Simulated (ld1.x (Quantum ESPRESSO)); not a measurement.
# A PAW potential for Os, from input to tests

Aim: build the potential from the settings below, then test how well it stands in for the atom: other configurations, scattering, ghost states and the plane-wave cutoff that it needs.

Method: ld1.x (Quantum ESPRESSO) 7.5, LDA (PW92), scalar-relativistic.

### Step 1. The design

Typed settings, in words:

- element: osmium (Os, Z = 76)
- type: PAW
- frozen core: [Kr] 4d10
- valence charge: 30
- reference configuration: 4f14 5s2 5p6 5d6 6s2 6p0
- partial waves: 5s (bound): rcut 1.30, rcutus 1.35 bohr; 6s (bound): rcut 1.30, rcutus 1.35 bohr; 5p (bound): rcut 1.65, rcutus 2.00 bohr; 6p (bound, empty): rcut 1.65, rcutus 2.00 bohr; 5d (bound): rcut 1.25, rcutus 1.55 bohr; 5d channel at 0.8 Ry: rcut 1.25, rcutus 1.55 bohr; 4f (bound): rcut 0.80, rcutus 0.95 bohr; 4f channel at -3.35 Ry: rcut 0.80, rcutus 0.95 bohr
- local potential: all-electron potential smoothed inside 1.80 bohr (lloc = -1)
- core correction: Bessel-smoothed model core, default radius (core density twice the valence density)
- augmentation charge: PSQ, inside the norm-conserving radii

The nodes and maxima of the atom's own shells, from an earlier all-electron run, set the scale for the radii.

All-electron outer shells of the reference configuration (LDA (PW92), scalar-relativistic, ld1.x):

```csv
shell,level (eV),outermost node (bohr),outermost maximum (bohr)
4p,-470.97,0.23,0.42
4d,-272.72,0.21,0.44
5s,-91.84,0.51,0.91
4f,-52.29,–,0.40
5p,-51.05,0.55,1.03
5d,-6.46,0.60,1.36
6s,-6.38,1.20,2.48
6p,-1.39,1.43,3.51
```

### Step 2. Generation

Os.in

```
 &input
   title='Os', zed=76., rel=1, dft='PW', iswitch=3,
   config='[Xe] 4f14 5d6 6s2 6p0',
   nld=4, rlderiv=2.20, eminld=-9.0, emaxld=5.0, deld=0.04
 /
 &inputp
   pseudotype=3, lpaw=.true., tm=.true., lloc=-1, rcloc=1.80,
   nlcc=.true., new_core_ps=.true.,
   which_augfun='PSQ', rmatch_augfun_nc=.true.,
   file_pseudopw='Os.UPF', file_wfcaegen='ae.wfc', file_wfcncgen='nc.wfc', file_beta='beta', file_chi='chi', file_wfcusgen='us.wfc'
 /
8
5S  1  0   2.00   0.00  1.30  1.35  0.0
6S  2  0   2.00   0.00  1.30  1.35  0.0
5P  2  1   6.00   0.00  1.65  2.00  0.0
6P  3  1   0.00   0.00  1.65  2.00  0.0
5D  3  2   6.00   0.00  1.25  1.55  0.0
5D  3  2   0.00   0.80  1.25  1.55  0.0
4F  4  3  14.00   0.00  0.80  0.95  0.0
4F  4  3   0.00  -3.35  0.80  0.95  0.0
 &test
   configts(1)='4f14 5s2 5p6 5d6 6s2 6p0'
 /
```

Launch:

```sh
$ ld1.x < Os.in > Os.out
```

Output in Os.out (without the banner and most projector matrices):

```text
     Program LD1 v.7.5
     --------------------------- All-electron run ----------------------------

     Os
     scalar relativistic calculation

     atomic number is 76.00
     dft =PW   lsd =0 sic =0 latt =0  beta=0.20 tr2=1.0E-14
     Exchange-correlation= PW
                           (   1   4   0   0   0   0   0)
     mesh =1275 r(mesh) =  98.91557 a.u. xmin = -7.00 dx = 0.01250
     1 Ry =  13.60569312 eV, c = 137.03599908

     n l     nl                  e(Ry)          e(Ha)          e(eV)
     1 0     1S 1( 2.00)     -5425.6566     -2712.8283    -73819.8188
     2 0     2S 1( 2.00)      -945.0196      -472.5098    -12857.6471
     2 1     2P 1( 6.00)      -823.1408      -411.5704    -11199.4012
     3 0     3S 1( 2.00)      -219.8873      -109.9436     -2991.7187
     3 1     3P 1( 6.00)      -184.1091       -92.0546     -2504.9323
     4 0     4S 1( 2.00)       -46.3538       -23.1769      -630.6758
     4 1     4P 1( 6.00)       -34.6153       -17.3076      -470.9645
     3 2     3D 1(10.00)      -144.0872       -72.0436     -1960.4056
     5 0     5S 1( 2.00)        -6.7499        -3.3750       -91.8377
     5 1     5P 1( 6.00)        -3.7524        -1.8762       -51.0547
     4 2     4D 1(10.00)       -20.0447       -10.0223      -272.7214
     4 3     4F 1(14.00)        -3.8436        -1.9218       -52.2952
     5 2     5D 1( 6.00)        -0.4749        -0.2375        -6.4616
     6 0     6S 1( 2.00)        -0.4688        -0.2344        -6.3789
     6 1     6P 1( 0.00)        -0.1024        -0.0512        -1.3928

     final scf error:  6.4E-15 reached in  31 iterations

     Etot =  -34488.030948 Ry,  -17244.015474 Ha, -469233.565489 eV

     Ekin =   38225.054921 Ry,   19112.527460 Ha,  520078.366860 eV
     Encl =  -85499.507597 Ry,  -42749.753799 Ha,-1163280.062536 eV
     Eh   =   13443.101133 Ry,    6721.550566 Ha,  182902.708633 eV
     Exc  =    -656.679404 Ry,    -328.339702 Ha,   -8934.578446 eV

     normalization and overlap integrals

     s(1S/1S) =  1.000000  <r> =   0.0177  <r2> =    0.0004  r(max) =   0.0110
     s(2S/2S) =  1.000000  <r> =   0.0749  <r2> =    0.0066  r(max) =   0.0636
     s(2P/2P) =  1.000000  <r> =   0.0673  <r2> =    0.0055  r(max) =   0.0520
     s(3S/3S) =  1.000000  <r> =   0.1940  <r2> =    0.0431  r(max) =   0.1794
     s(3P/3P) =  1.000000  <r> =   0.1947  <r2> =    0.0439  r(max) =   0.1772
     s(4S/4S) =  1.000000  <r> =   0.4321  <r2> =    0.2107  r(max) =   0.4042
     s(4P/4P) =  1.000000  <r> =   0.4597  <r2> =    0.2404  r(max) =   0.4250
     s(3D/3D) =  1.000000  <r> =   0.1763  <r2> =    0.0364  r(max) =   0.1450
     s(5S/5S) =  1.000000  <r> =   1.0049  <r2> =    1.1342  r(max) =   0.9110
     s(5P/5P) =  1.000000  <r> =   1.1689  <r2> =    1.5487  r(max) =   1.0323
     s(4D/4D) =  1.000000  <r> =   0.4893  <r2> =    0.2771  r(max) =   0.4357
     s(4F/4F) =  1.000000  <r> =   0.5565  <r2> =    0.3822  r(max) =   0.4042
     s(5D/5D) =  1.000000  <r> =   1.8167  <r2> =    3.9959  r(max) =   1.3590
     s(6S/6S) =  1.000000  <r> =   2.9635  <r2> =   10.0486  r(max) =   2.4763
     s(6P/6P) =  1.000000  <r> =   4.5319  <r2> =   24.2427  r(max) =   3.5140

     ------------------------ End of All-electron run ------------------------

     --------------------- Generating PAW atomic setup --------------------

      Generating local potential from pseudized AE potential:
      Matching radius rcloc =   1.8000

      Local pseudo, rcloc= 1.812 Estimated cut-off energy=     7.69 Ry

      Computing core charge for nlcc:

       r > 0.29 : true rho core
      Core charge pseudized with two Bessel functions
      Integrated core pseudo-charge :  31.85
      Wfc-us  5S rcutus= 1.342  Estimated cut-off energy=    29.18 Ry
      Wfc-us  6S rcutus= 1.342  Estimated cut-off energy=    53.18 Ry
      Wfc-us  5P rcutus= 2.002  Estimated cut-off energy=    21.72 Ry
      Wfc-us  6P rcutus= 2.002  Estimated cut-off energy=    40.47 Ry
      Wfc-us  5D rcutus= 1.559  Estimated cut-off energy=    46.35 Ry
      Wfc-us  5D rcutus= 1.559  Estimated cut-off energy=    49.58 Ry
      Wfc-us  4F rcutus= 0.946  Estimated cut-off energy=   180.14 Ry
      Wfc-us  4F rcutus= 0.946  Estimated cut-off energy=   186.92 Ry

     Required augmentation: PSQ   radius:    2.000000

     Q pseudized with Bessel functions
     Expected ecutrho=     909.6777 due to l1=  3   l2=  3

     Estimated PAW energy =-1463.332319 Ryd

     The PAW screened D coefficients
     8.33390     2.53520     0.00000     0.00000     0.00000     0.00000
     0.00000     0.00000
     2.53520     0.76988     0.00000     0.00000     0.00000     0.00000
     0.00000     0.00000
     0.00000     0.00000    -1.15848     0.79670     0.00000     0.00000
     0.00000     0.00000
     0.00000     0.00000     0.79670     0.23357     0.00000     0.00000
     0.00000     0.00000
     0.00000     0.00000     0.00000     0.00000    -0.21884    -0.18395
     0.00000     0.00000
     0.00000     0.00000     0.00000     0.00000    -0.18395    -0.15051
     0.00000     0.00000
     0.00000     0.00000     0.00000     0.00000     0.00000     0.00000
   -12.62416    -6.46267
     0.00000     0.00000     0.00000     0.00000     0.00000     0.00000
    -6.46267    -3.31799

     The PAW descreened D coefficients (US)
    -3.88687    -1.56975     0.00000     0.00000     0.00000     0.00000
     0.00000     0.00000
    -1.56975    -0.35865     0.00000     0.00000     0.00000     0.00000
     0.00000     0.00000
     0.00000     0.00000     0.98534    -0.73707     0.00000     0.00000
     0.00000     0.00000
     0.00000     0.00000    -0.73707    -2.57022     0.00000     0.00000
     0.00000     0.00000
     0.00000     0.00000     0.00000     0.00000    -0.79456    -0.67087
     0.00000     0.00000
     0.00000     0.00000     0.00000     0.00000    -0.67087    -0.56404
     0.00000     0.00000
     0.00000     0.00000     0.00000     0.00000     0.00000     0.00000
    -3.98441    -1.79566
     0.00000     0.00000     0.00000     0.00000     0.00000     0.00000
    -1.79566    -0.80042

     ------------------- End of pseudopotential generation -------------------

     [... the all-electron block is printed once more ...]


     Computing logarithmic derivative in   2.19907
     Computing logarithmic derivative in   2.19907
     Computing the partial wave expansion
     R is outside the sphere for l=    0 j= 0.00
     R is outside the sphere for l=    0 j= 0.00
     R is outside the sphere for l=    1 j= 0.00
     R is outside the sphere for l=    1 j= 0.00
     R is outside the sphere for l=    2 j= 0.00
     R is outside the sphere for l=    2 j= 0.00
     R is outside the sphere for l=    3 j= 0.00
     R is outside the sphere for l=    3 j= 0.00

     ---------------------- Testing the pseudopotential ----------------------

     Os
     scalar relativistic calculation

     atomic number is 76.00   valence charge is 30.00
     dft = SLA  PW   NOGX NOGC   lsd =0 sic =0 latt =0  beta=0.20 tr2=1.0E-14
     mesh =1275 r(mesh) =  98.91557 xmin = -7.00 dx = 0.01250

     n l     nl             e AE (Ry)        e PS (Ry)    De AE-PS (Ry)
     4 3     4F   1(14.00)       -3.84363       -3.84364        0.00001
     1 0     5S   1( 2.00)       -6.74995       -6.74986       -0.00009
     2 1     5P   1( 6.00)       -3.75245       -3.75239       -0.00006
     3 2     5D   1( 6.00)       -0.47492       -0.47489       -0.00003
     2 0     6S   1( 2.00)       -0.46884       -0.46884       -0.00001
     3 1     6P   1( 0.00)       -0.10237       -0.10235       -0.00002

     eps = 9.6E-15  iter = 13

     Etot =  -34488.030948 Ry,  -17244.015474 Ha, -469233.565489 eV
     Etotps = -1463.332326 Ry,    -731.666163 Ha,  -19909.650570 eV

     Ekin =    1503.975729 Ry,     751.987864 Ha,   20462.632229 eV
     Encl =   -3137.030692 Ry,   -1568.515346 Ha,  -42681.476909 eV
     Ehrt =     826.401774 Ry,     413.200887 Ha,   11243.768935 eV
     Ecxc =    -656.679138 Ry,    -328.339569 Ha,   -8934.574826 eV
     (Ecc =    -192.854918 Ry,     -96.427459 Ha,   -2623.924828 eV)

     ---------------------- End of pseudopotential test ----------------------
```

It took 3.5 s on 1 thread of Neoverse-V1, shared host. This counts the later configuration tests of the new file too.

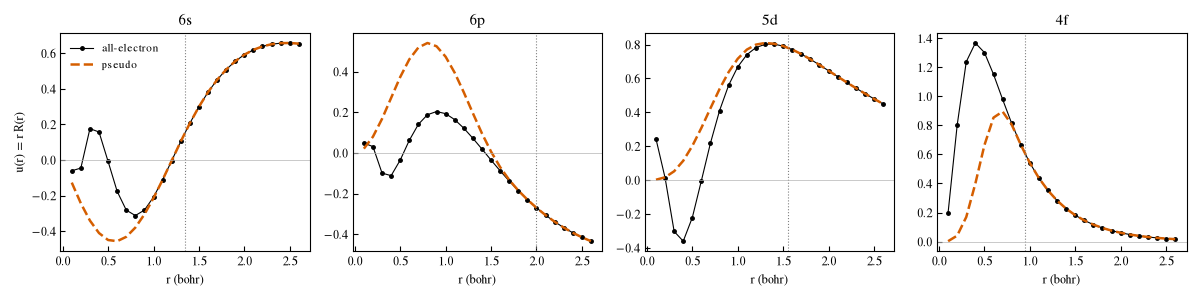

Bound waves of the atom and their pseudo partners (6s, 6p, 5d, 4f), with the matching radii dotted. The curves join 26 sampled radii, too few to resolve the innermost nodes.

(Continued in part 2 of 2.)
